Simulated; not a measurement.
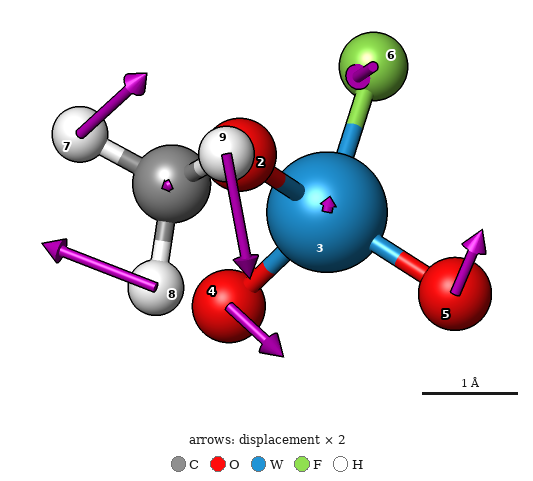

A relaxation of CH3FO3W. The starting structure is drawn; purple arrows show the displacements, magnified 2 times. The two geometries are superimposed by the best rigid fit.

Style: ball-and-stick. Shown from a free direction.

The run prepares the start of a later molecular dynamics calculation, from a guessed geometry.

These are results of an electronic-structure code, RKS PBE/def2-SVP, not measurements. Set-up: no spin polarisation; force threshold 0.02 eV/Å; at most 40 steps.

Which element moves most?

Hydrogen: up to 0.69 Å, against 0.43 Å for oxygen.

Describe the change and its energy.

Over 14 accepted moves (15 points after the start) the energy falls by 5.32 kcal/mol. The largest force component goes from 2.3 to 0.019 eV/Å. The line search rejected the trial step at point 8 of the run, counted from 0. The forces were under the threshold at step 12 (counted from 0), but the run went on from there. The largest moves after the best rigid fit, 0.69 Å, are those of H atoms. By element the largest moves are H 0.69 Å, O 0.43 Å, F 0.35 Å, W 0.09 Å, C 0.06 Å. Among the contacts that change: O–W 1.822 → 1.868 Å, O–W 1.691 → 1.724 Å, F–W 1.864 → 1.886 Å, C–H 1.098 → 1.111 Å. Among the angles between lasting bonds that change: O–W–F 105.2° → 113.1°, O–W–O 111.3° → 105.6°, C–O–W 148.1° → 145.1°. Among other motions, groups turn about C–O by about 50°.

Time and hardware: the PBE/def2-SVP relaxation behind this (9 atoms in its input) took 30 s of wall time on 4 threads of Arm Neoverse N1, with a peak memory of 0.17 GiB. Command: `dft run input.yaml --threads 4 --pin off --max-ram 5120MiB --backend cpu --events-out ev --progress --plain --runs-dir out`. The host was shared, and the program was a development build.
